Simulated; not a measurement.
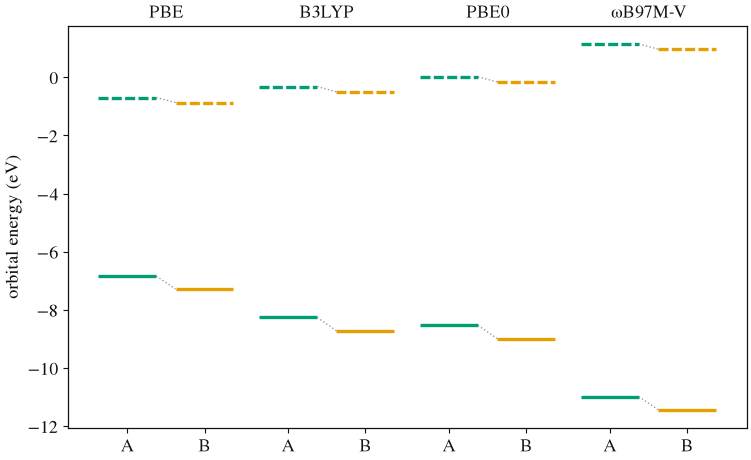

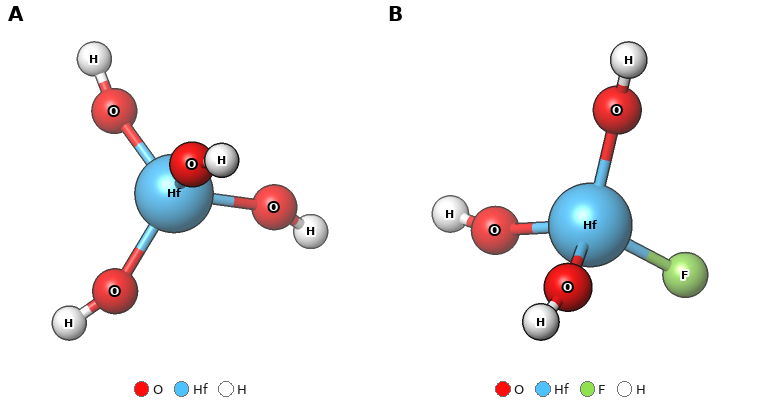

One change: A, HfH₄O₄ (SMILES [OH][Hf]([OH])([OH])[OH]), becomes B, HfH₃O₃F (SMILES [OH][Hf]([OH])([OH])[F]). OH on Hf is replaced by F. HOMO (solid) and LUMO (dashed) computed in def2-TZVPP at PBE0-D4/def2-TZVP geometries, both minima by their frequencies, gas phase. Empty levels above zero depend strongly on the basis.

What does the change do to HOMO and LUMO?

Answer. PBE: the HOMO falls by 0.45 eV, the LUMO falls by 0.17 eV, and the separation goes from 6.14 to 6.42 eV. B3LYP: the HOMO falls by 0.46 eV, the LUMO falls by 0.18 eV, and the separation goes from 7.94 to 8.22 eV. PBE0: the HOMO falls by 0.46 eV, the LUMO falls by 0.18 eV, and the separation goes from 8.55 to 8.84 eV. ωB97M-V: the HOMO falls by 0.45 eV, the LUMO falls by 0.18 eV, and the separation goes from 12.14 to 12.41 eV.

Do the functionals agree on the effect?

Answer. They agree on the direction for both levels; the HOMO shift lies between −0.46 and −0.45 eV and the LUMO shift between −0.18 and −0.17 eV, while the separations themselves differ by up to 6.0 eV between functionals.

Caveats: core potentials past krypton; spin-orbit coupling is left out, and with Hf it can shift these values.
